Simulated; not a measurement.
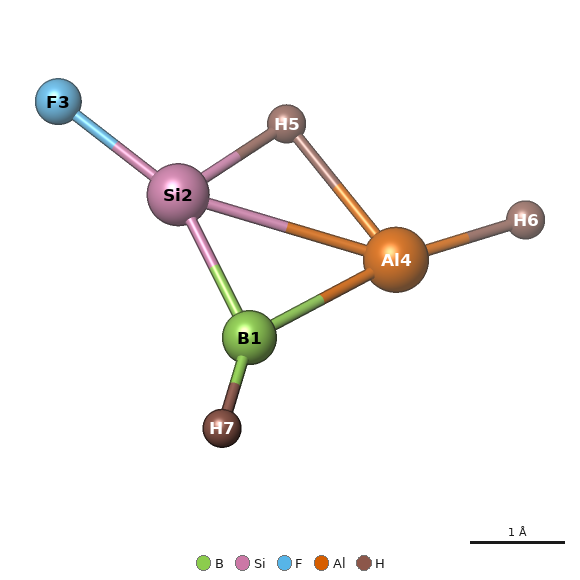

Orthographic view. Atoms fade into the background with distance from the viewer. The computed structure is the end point of a PBE-D4/def2-SVP optimisation. No frequency run is at hand to confirm it as a minimum.

Give the distance matrix in Å.

```tsv
atom	B1	Si2	F3	Al4	H5	H6	H7
B1	0.00						
Si2	1.85	0.00					
F3	3.38	1.64	0.00				
Al4	2.03	2.44	3.99	0.00			
H5	2.75	1.58	2.51	1.93	0.00		
H6	3.61	3.84	5.20	1.60	2.76	0.00	
H7	1.21	2.88	4.22	3.06	3.95	4.56	0.00
```

The run behind this (7 atoms in its input) needed 15 s of wall time on 2 threads of Intel Xeon 6975P-C. The host was shared, so the time is rough. The program was a development build.
